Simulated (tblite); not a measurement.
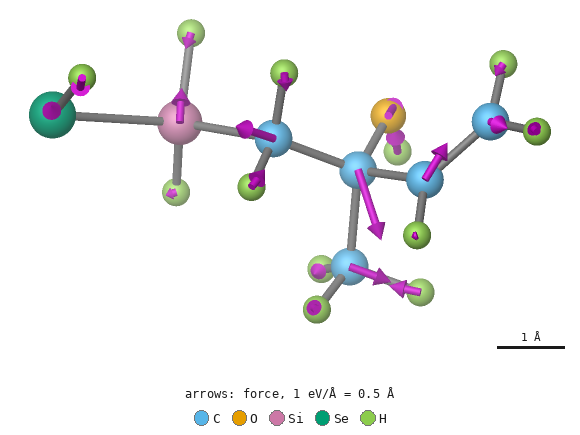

Starting geometry of C₅H₁₂OSeSi with the computed forces as purple arrows. The picture is a ball-and-stick view, seen from a free direction.

Level of theory: GFN2-xTB geometry optimisation, gas phase in tblite. 

Question: What follows when this structure is relaxed?

Answer: It isn't relaxed: the largest force vector, on a C atom, is 2.28 eV/Å. The final displacements have little in common with the starting forces (cosine between the two patterns 0.16). The atom that moves furthest after the best rigid fit is an H atom (0.76 Å). Largest moves by element: H 0.76 Å, Se 0.50 Å, O 0.44 Å, C 0.38 Å, Si 0.37 Å. Near-neighbour distances that change, for instance: O–Si 3.152 → 2.515 Å, H–Se 1.544 → 1.430 Å, C–C 1.486 → 1.530 Å, C–H 1.130 → 1.090 Å. Among the angles between lasting bonds that change: Se–Si–H 113.0° → 101.2°, O–C–C 113.7° → 104.0°, C–C–Si 114.1° → 105.7°. Among other motions, groups turn about C–O by about 50°, C–C by about 30°. After 128 geometry steps the energy has fallen by 65.5 kJ/mol.

The GFN2-xTB geometry optimisation behind this (20 atoms in its input) took 1 s of wall time on one thread of Arm Neoverse V2, with a peak memory of 0.18 GiB. The host was shared with other jobs, which can slow a run.
